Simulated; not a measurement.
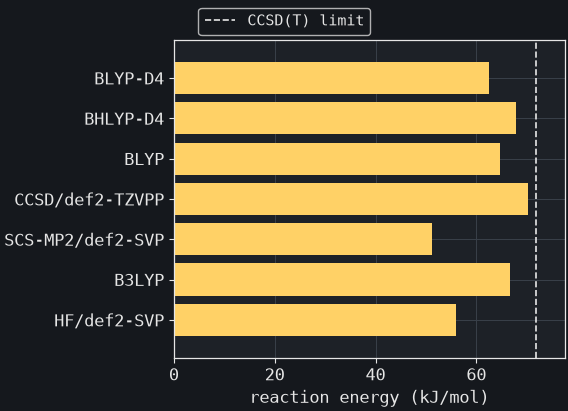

Electronic reaction energy of CH₅FSSi (F[SiH2]CS) + AlH₃O ([OH][AlH2]) → CH₅AlOS ([AlH2][O]CS) + SiH₃F (F[SiH3]) (SMILES in brackets) at several levels (functionals in def2-TZVPP unless a basis is named), isolated molecules at PBE0-D4 triple-zeta geometries, minima by their frequencies, no zero-point or thermal terms. The line is frozen-core CCSD(T) at the basis limit (MP2 extrapolated from triple and quadruple zeta, plus CCSD(T) less MP2 in a smaller set). No dispersion term is added to BLYP and B3LYP. The distance of CCSD/def2-TZVPP, SCS-MP2/def2-SVP and HF/def2-SVP to the limit includes basis error. The limit lies 4.7 kJ/mol from CCSD(T)/def2-TZVPP, so the line itself is uncertain by a part of that.

Question: Which level comes closest to the line (CCSD(T) limit), and which misses most?

Answer: Closest CCSD/def2-TZVPP (70.3 kJ/mol), against 71.8 kJ/mol; farthest SCS-MP2/def2-SVP (51.3 kJ/mol).

Question: What range do the values span, the line included?

Answer: From 51.3 kJ/mol (SCS-MP2/def2-SVP) to 71.8 kJ/mol (CCSD(T) limit).

Caveats: one conformer of each flexible molecule.
